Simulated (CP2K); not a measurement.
# C 1s spectrum of 3-carboxyfuran

The C K edge of one free molecule of 3-carboxyfuran (C₅H₄O₃), computed by linear-response time-dependent DFT in CP2K (PBE with 45 % exact exchange, aug-cc-pVDZ basis) at a relaxed geometry; the core level is corrected by the GW2X method. Each line is drawn as a Gaussian of 0.5 eV full width. Dashed lines mark the ionisation thresholds that lie within the plot.

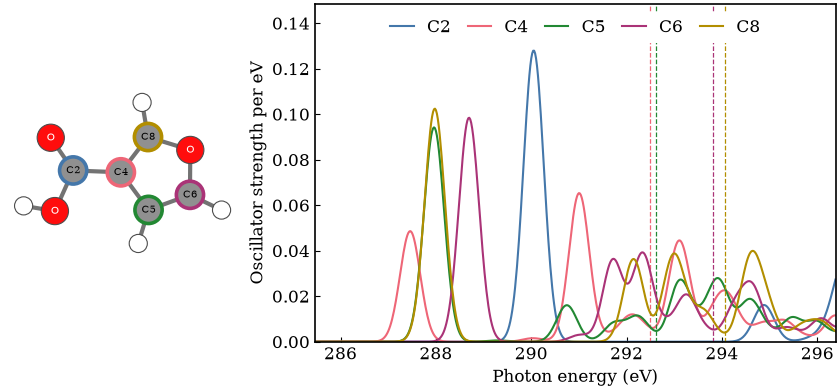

The first maxima lie at 287.5 eV for C4 (bonded to three C), 288.0 eV for C5 (bonded to two C and H), 288.0 eV for C8 (bonded to C, O and H), 288.7 eV for C6 (bonded to C, O and H) and 290.1 eV for C2 (bonded to C and two O). The level of C2 is the deepest: its ionisation energy, 296.7 eV, exceeds that of C4 by 4.2 eV. C 1s lines computed in this way lie anywhere from about right to 2.5 eV too high, depending on the molecule; vibrations are left out. Above the threshold the continuum is cut into single lines by the finite basis, so their positions mean little.

The run (CP2K, core-level spectrum, PBEh(45%), all-electron, C5H4O3, 12 atoms, basis aug-cc-pVDZ) took 51 s on 2 threads of Arm Neoverse V1, shared host.
